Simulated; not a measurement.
```sh
dft run in.yaml --threads 2 --pin off --events-out ev --progress --plain --max-ram 4352MiB
```

```yaml
crystal:
  periodic: [false, false, false]
  atoms:
    - {symbol: C, position_ang: [0.152933, 1.329573, 0.109159]}
    - {symbol: C, position_ang: [0.286693, 0.070475, 0.558439]}
    - {symbol: F, position_ang: [0.856033, -0.196658, 1.720543]}
    - {symbol: Si, position_ang: [-0.327160, -1.289208, -0.458804]}
    - {symbol: H, position_ang: [-0.317921, 1.527389, -0.847073]}
    - {symbol: H, position_ang: [0.510867, 2.176118, 0.689428]}
    - {symbol: H, position_ang: [-0.951872, -0.924854, -1.739598]}
    - {symbol: H, position_ang: [-0.209562, -2.692835, -0.032093]}
basis:
  gaussian: {orbitals: def2-TZVPP}
total_charge: 1
hamiltonian: {xc: pbe0, dispersion: d4}
output: {orbitals: {seedname: orbitals}}
```

Describe the molecule in this file.

Formula C2H4FSi(+). SMILES: `C=C(F)[SiH2+]`. It has no ring. Among its groups: alkene, C–F bond, Si–H bond. This geometry has Cs symmetry. All atoms lie on one plane. Coordination: 2 C trigonal planar; 1 Si trigonal planar.

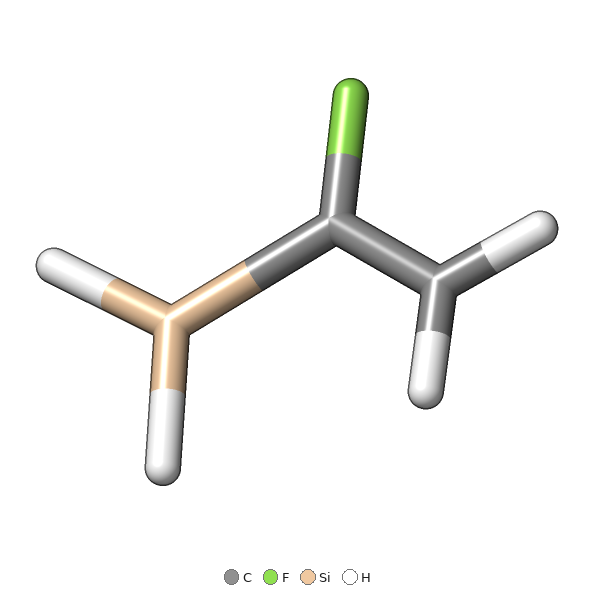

Cost: the PBE0-D4/def2-TZVPP run behind this (8 atoms in its input) took 2.9 s of wall time on 2 threads of Arm Neoverse V2. The host was shared with other jobs. The program was a development build.
